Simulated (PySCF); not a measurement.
Run report: Si2H5O (charge −1), frequency calculation

- system: Si2H5O, charge −1, SMILES [SiH2-]O[SiH3]
- method: HF/DZVP2, RHF, dispersion D3(0) (PySCF 2.14.0)

The geometry was optimised with HF/DZVP2 symmetrised. Figures and captions count atoms from 1; the log counts them from 0 in places.

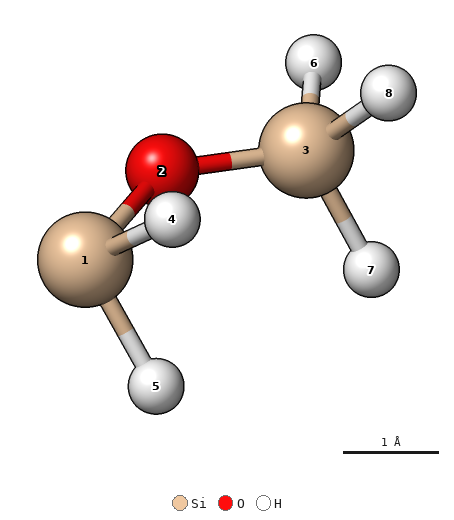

Figure 1. The input geometry (ball-and-stick view, seen at a tilt; atoms are numbered from 1 in the order of the input).

Input (job.py)
```python
from pyscf import gto, symm
from pyscf.hessian import thermo

mol = gto.M(
    atom='''
Si  -1.132990   0.765643  -0.884730
O   -0.157172  -0.511391  -0.120600
Si   1.101585  -0.530768   0.859441
H    0.040293   1.627818  -1.401498
H   -1.343574   1.633784   0.375728
H    1.499930  -1.935676   1.174631
H    0.854988   0.126632   2.174678
H    2.318299   0.120324   0.295426
''',
    basis='dzvp2',
    spin=0,
    max_memory=1860,
    charge=-1,
    verbose=3,
)

calc0 = mol.RHF()
calc0 = calc0.density_fit(auxbasis='aug-cc-pvtz-jkfit')
calc0.disp = 'd3zero'
calc0.kernel()

etot = calc0.e_tot
print('Final energy', etot)
hess = calc0.Hessian().kernel()
modes = thermo.harmonic_analysis(mol, hess)
thermo.dump_normal_mode(mol, modes)
symm.geom.TOLERANCE = 1e-3  # for the symmetry number
th = thermo.thermo(calc0, modes['freq_au'], 200, 101325)
thermo.dump_thermo(mol, th)
```

Hardware: 1 thread of Intel Xeon @ 2.50GHz (Skylake/Cascade Lake), 189 GiB of memory available, shared host.

Launch command:
```bash
OMP_NUM_THREADS=1 python job.py
```

Output
```
converged SCF energy = -655.647658211678
Final energy -655.6476582116776

WARN: DFTD3 does not support analytical Hessian, using finite difference

WARN: Mole.unit (angstrom) is changed to Bohr

Mode                                 0                   1                   2
Irrep
Freq [cm^-1]                       42.6637            130.7642            146.1472
Reduced mass [au]                   1.0136              1.9045              4.2451
Force const [Dyne/A]                0.0011              0.0192              0.0534
Char temp [K]                      61.3835            188.1406            210.2732
Normal mode                   x     y     z       x     y     z       x     y     z
       0  Si                 0.01 -0.00 -0.01   -0.03  0.00  0.04    0.07  0.01  0.05
       1   O                 0.00  0.00 -0.01    0.09 -0.00 -0.12   -0.05 -0.14 -0.04
       2  Si                 0.01 -0.00 -0.01   -0.02  0.00  0.03   -0.04  0.06 -0.03
       3   H                 0.01  0.26  0.43   -0.12 -0.09 -0.30    0.15 -0.07  0.12
       4   H                -0.42 -0.26  0.10    0.32  0.09  0.05    0.15 -0.07  0.12
       5   H                -0.24  0.00  0.31   -0.22  0.00  0.28    0.10  0.13  0.07
       6   H                 0.14  0.35 -0.16   -0.09  0.23 -0.11   -0.12  0.14 -0.09
       7   H                 0.12 -0.35 -0.17    0.12 -0.23  0.06   -0.11  0.14 -0.09
Mode                                 3                   4                   5
Irrep
Freq [cm^-1]                      530.2623            777.1114            797.5945
Reduced mass [au]                   7.1492              1.1536              1.2268
Force const [Dyne/A]                1.1844              0.4105              0.4598
Char temp [K]                     762.9294           1118.0903           1147.5610
Normal mode                   x     y     z       x     y     z       x     y     z
       0  Si                 0.07 -0.09  0.06    0.01 -0.00 -0.01    0.02 -0.01  0.01
       1   O                -0.02  0.13 -0.01    0.03  0.00 -0.04    0.01  0.07  0.01
       2  Si                -0.05  0.02 -0.04   -0.04  0.00  0.05   -0.01 -0.06 -0.01
       3   H                 0.01 -0.01 -0.00   -0.14  0.14 -0.09   -0.11  0.10 -0.08
       4   H                -0.00 -0.01  0.01    0.12 -0.14  0.11   -0.11  0.10 -0.09
       5   H                -0.24 -0.06 -0.18    0.08 -0.00 -0.10    0.49  0.18  0.38
       6   H                -0.01 -0.06 -0.00    0.58 -0.06  0.19   -0.31  0.19 -0.19
       7   H                -0.00 -0.06 -0.01   -0.33  0.06 -0.52   -0.26  0.19 -0.25
Mode                                 6                   7                   8
Irrep
Freq [cm^-1]                      859.7268            925.6868           1052.8176
Reduced mass [au]                   1.1262              1.1656              1.1622
Force const [Dyne/A]                0.4904              0.5885              0.7590
Char temp [K]                    1236.9555           1331.8571           1514.7702
Normal mode                   x     y     z       x     y     z       x     y     z
       0  Si                -0.02  0.00  0.03    0.03 -0.00  0.03   -0.01 -0.02 -0.01
       1   O                 0.04 -0.00 -0.05   -0.03 -0.06 -0.02   -0.05  0.01 -0.04
       2  Si                -0.01  0.00  0.01    0.01  0.01  0.01    0.03  0.03  0.02
       3   H                 0.40 -0.43  0.26   -0.41  0.42 -0.24    0.01  0.21  0.30
       4   H                -0.35  0.43 -0.32   -0.34  0.42 -0.34    0.30  0.21 -0.07
       5   H                 0.01 -0.00 -0.01   -0.13 -0.05 -0.10    0.19  0.08  0.13
       6   H                 0.16 -0.02  0.06    0.04 -0.00  0.01   -0.24 -0.41  0.17
       7   H                -0.09  0.02 -0.14    0.02 -0.00  0.03    0.11 -0.43 -0.27
Mode                                 9                  10                  11
Irrep
Freq [cm^-1]                     1055.9212           1066.0268           1080.8518
Reduced mass [au]                   1.0565              1.1924              3.0291
Force const [Dyne/A]                0.6941              0.7983              2.0849
Char temp [K]                    1519.2355           1533.7752           1555.1050
Normal mode                   x     y     z       x     y     z       x     y     z
       0  Si                -0.00 -0.00 -0.00   -0.01 -0.03 -0.01   -0.02  0.00 -0.01
       1   O                -0.01  0.00  0.01   -0.05  0.03 -0.04    0.14 -0.04  0.11
       2  Si                 0.03  0.00 -0.03    0.03 -0.03  0.02   -0.06  0.01 -0.04
       3   H                -0.00  0.02  0.00    0.03  0.24  0.42   -0.05  0.19  0.24
       4   H                 0.01 -0.01  0.00    0.41  0.24 -0.07    0.22  0.19 -0.10
       5   H                -0.47  0.00  0.61   -0.10 -0.06 -0.08   -0.15 -0.05 -0.12
       6   H                 0.03 -0.38  0.19    0.16  0.36 -0.14   -0.16 -0.02 -0.04
       7   H                -0.19  0.37  0.01   -0.10  0.36  0.19   -0.08 -0.02 -0.14
Mode                                12                  13                  14
Irrep
Freq [cm^-1]                     1089.9666           1940.4668           1976.0301
Reduced mass [au]                   1.1720              1.0455              1.0357
Force const [Dyne/A]                0.8203              2.3194              2.3827
Char temp [K]                    1568.2192           2791.8997           2843.0673
Normal mode                   x     y     z       x     y     z       x     y     z
       0  Si                -0.00  0.01 -0.00   -0.02 -0.00  0.03    0.02  0.02  0.01
       1   O                -0.02 -0.00 -0.01    0.00 -0.00 -0.00   -0.01  0.01 -0.00
       2  Si                 0.05 -0.00  0.04    0.00 -0.00 -0.00    0.00 -0.00  0.00
       3   H                 0.05 -0.09 -0.07    0.53  0.38 -0.23   -0.52 -0.37  0.27
       4   H                -0.06 -0.09  0.07    0.09 -0.38 -0.56    0.14 -0.38 -0.57
       5   H                -0.38 -0.19 -0.29    0.01 -0.00 -0.01   -0.01 -0.00 -0.01
       6   H                -0.50  0.09 -0.12    0.00  0.01  0.02   -0.01  0.01  0.03
       7   H                -0.24  0.09 -0.46   -0.02 -0.01  0.01    0.02  0.01 -0.02
Mode                                15                  16                  17
Irrep
Freq [cm^-1]                     2233.4368           2247.9651           2295.2349
Reduced mass [au]                   1.0473              1.0483              1.0216
Force const [Dyne/A]                3.0780              3.1213              3.1710
Char temp [K]                    3213.4184           3234.3212           3302.3321
Normal mode                   x     y     z       x     y     z       x     y     z
       0  Si                 0.00  0.00  0.00    0.00 -0.00 -0.00   -0.00  0.00 -0.00
       1   O                -0.00  0.00 -0.00    0.00  0.00 -0.00    0.00 -0.00  0.00
       2  Si                -0.00  0.04 -0.00    0.02  0.00 -0.03    0.02  0.00  0.01
       3   H                -0.01 -0.01  0.00   -0.02 -0.01  0.01   -0.02 -0.02  0.01
       4   H                 0.00 -0.01 -0.01   -0.00  0.01  0.02    0.01 -0.02 -0.02
       5   H                 0.23 -0.82  0.18    0.02 -0.01 -0.02   -0.12  0.44 -0.09
       6   H                 0.06 -0.12 -0.30   -0.11  0.32  0.60    0.11 -0.27 -0.54
       7   H                -0.26 -0.11  0.13   -0.56 -0.32  0.26   -0.50 -0.27  0.24
temperature 200.0000 [K]
pressure 101325.00 [Pa]
Rotational constants [GHz] 31.46524 3.17481 3.07384
Symmetry number 1
Zero-point energy (ZPE) 0.04613 [Eh]   121113.969 [J/mol]
                           tot       elec      trans        rot        vib
Entropy [J/mol/K]       289.247      0.000    154.655     97.374     37.219
Cv [J/mol/K]             55.426      0.000     12.472     12.472     30.483
Cp [J/mol/K]             63.741      0.000     20.786     12.472     30.483
Internal energy [J/mol]                      2494.338   2494.338 124748.986
Internal energy [Eh]   -655.59824  -655.64766
Enthalpy [J/mol]                             4157.230   2494.338 124748.986
Enthalpy [Eh]          -655.59761
Gibbs free energy [J/mol]                  -26773.718 -16980.418 117305.207
Gibbs free energy [Eh] -655.61964
```

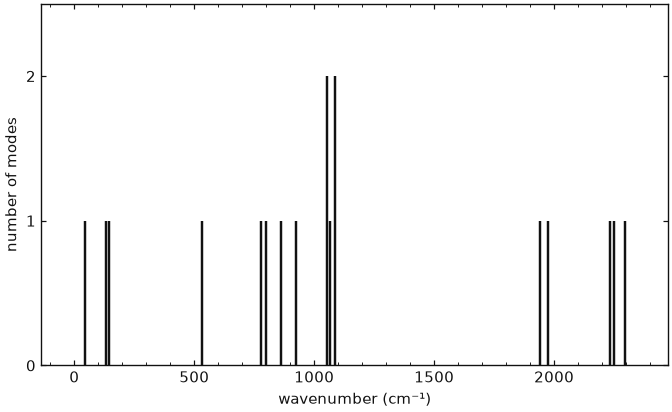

Figure 2. Harmonic vibrational wavenumbers from the force constants; neighbouring modes closer than 10 cm⁻¹ are counted in one stick. 18 modes from 43 to 2295 cm⁻¹, none imaginary.

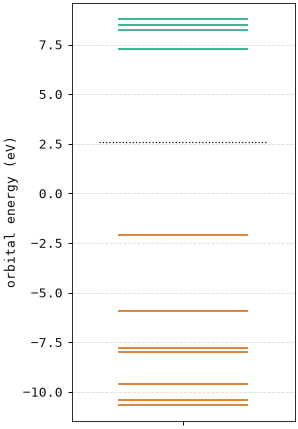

Figure 3. Orbital energies near the frontier; the dotted line parts filled from empty levels, and levels within 0.02 eV of each other stand side by side. Highest filled −2.10 eV, lowest empty 7.26 eV, 9.36 eV apart.

Summary

```json
{"quantity": "outcome", "value": "converged"}
{"quantity": "total energy", "value": "−655.647658 hartree"}
{"quantity": "dispersion energy", "value": "−0.004528 hartree"}
{"quantity": "basis functions", "value": "75"}
{"quantity": "HOMO", "value": "−2.10 eV"}
{"quantity": "LUMO", "value": "7.26 eV"}
{"quantity": "zero-point energy", "value": "0.046130 hartree"}
{"quantity": "wavenumbers, lowest and highest", "value": "43 and 2295 cm⁻¹"}
{"quantity": "wall time", "value": "63 s"}
{"quantity": "peak memory", "value": "0.57 GiB"}
```

The record of the run, not the program, notes: dipole of an ion depends on the origin.
